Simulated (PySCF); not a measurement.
**C₃H₉NSi₃: density, localisation and related maps**

```csv
atom,x (Å),y (Å),z (Å)
C,2.0899,-1.2756,-0.8826
C,1.3049,-0.5188,-0.1161
C,1.8061,0.0611,1.0608
N,2.1507,0.5652,2.0339
Si,-0.5298,-0.1251,-0.4810
Si,-0.6784,2.1713,-0.8328
Si,-1.7855,-1.0717,1.2346
H,3.1232,-1.4757,-0.6411
H,1.7112,-1.7241,-1.7860
H,-0.7255,-0.8658,-1.7479
H,-2.0486,2.5236,-1.2159
H,-0.3525,2.9175,0.3822
H,0.2016,2.6608,-1.8976
H,-3.2131,-0.8886,0.9593
H,-1.4974,-0.4346,2.5188
H,-1.5644,-2.5106,1.3999
```

Geometry: GFN2-xTB.

Level of theory: PySCF, PBE0/pcSseg-1, SCF density, gas phase, non-relativistic.

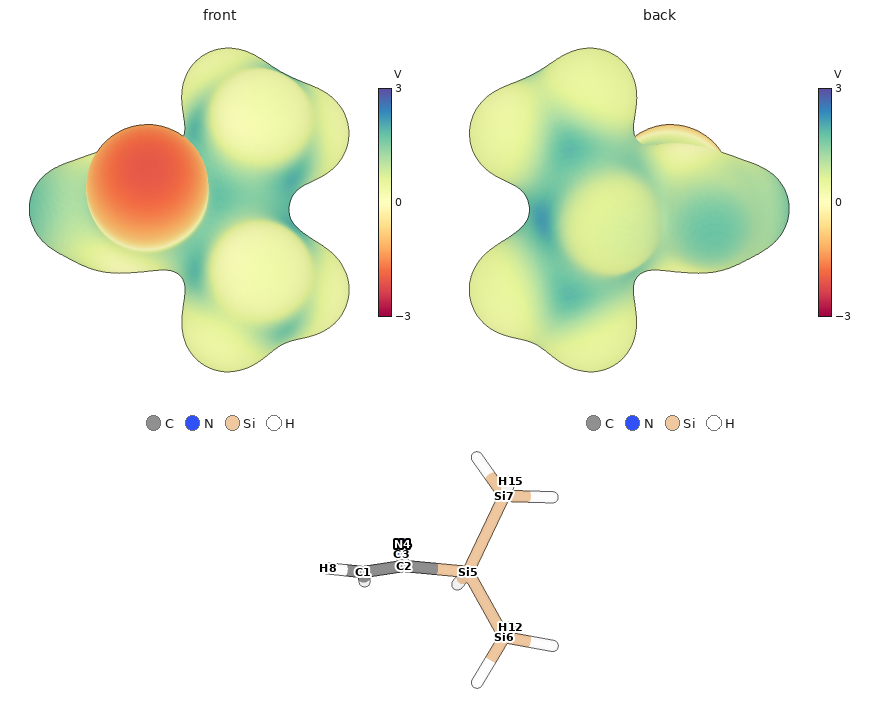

Figure 1. The molecular electrostatic potential painted on the density surface at 0.004 e/bohr³, seen from the front and from behind; red is negative and blue positive. The bare structure is drawn below in the same view.

Question: Which sites attract a positive test charge, and which a negative one?

Answer: A positive charge is drawn to the negative regions and a negative charge to the positive ones. The most negative region (about −2.0 V, or −46 kcal/mol for a unit charge) lies over N4, the most positive (about +2.0 V, or +46 kcal/mol for a unit charge) over Si5. N4 is a likely acceptor of a hydrogen bond.

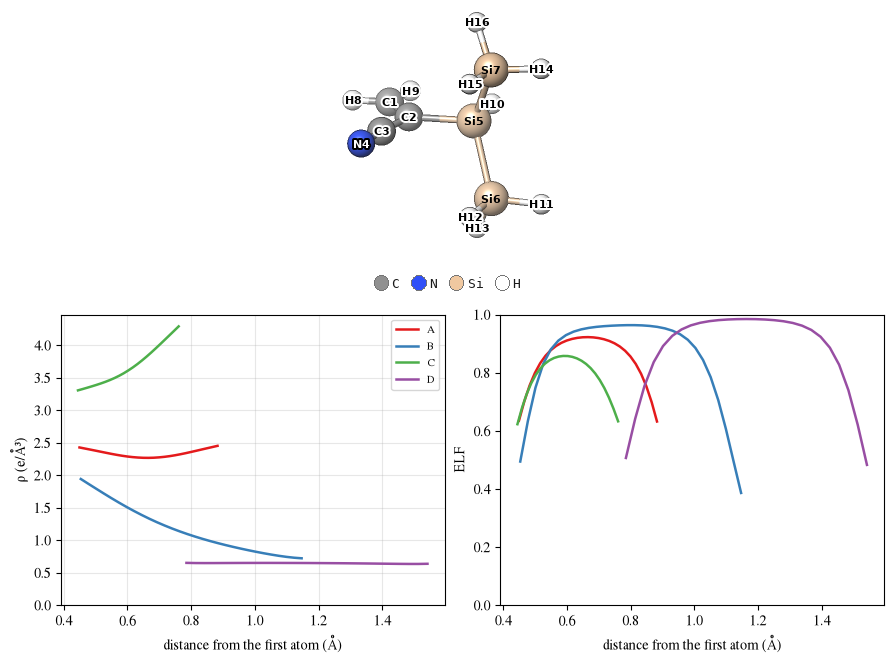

Figure 2. Electron density and ELF along straight lines between neighbouring atoms. The curves leave out the atomic cores. The structure is drawn too.

Question: Which curve belongs to which contact (C–C, C–N, C–Si and Si–Si)? The first atom named is at distance zero.

Answer: Curve A: C–C (1.33 Å): ρ is about 2.3 e/Å³ halfway; the ELF peaks at about 0.90 between the atoms; a short, multiple covalent bond. Curve B: C–Si (1.91 Å): ρ is about 0.87 e/Å³ halfway; the ELF peaks at about 0.95 between the atoms; localised, covalent bonding. Curve C: C–N (1.15 Å): ρ at the midpoint is about 3.5 e/Å³; the ELF peaks at about 0.85 between the atoms (a multiple bond). Curve D: Si–Si (2.33 Å): ρ is about 0.65 e/Å³ halfway; the ELF peaks at about 1 between the atoms (a covalent bond).

The PBE0/pcSseg-1 NMR shielding run behind this (16 atoms in its input) took 1.9 min (wall time) on one thread of Intel Xeon at 2.5 GHz, with a peak memory of 0.83 GiB. The host was shared with other jobs.
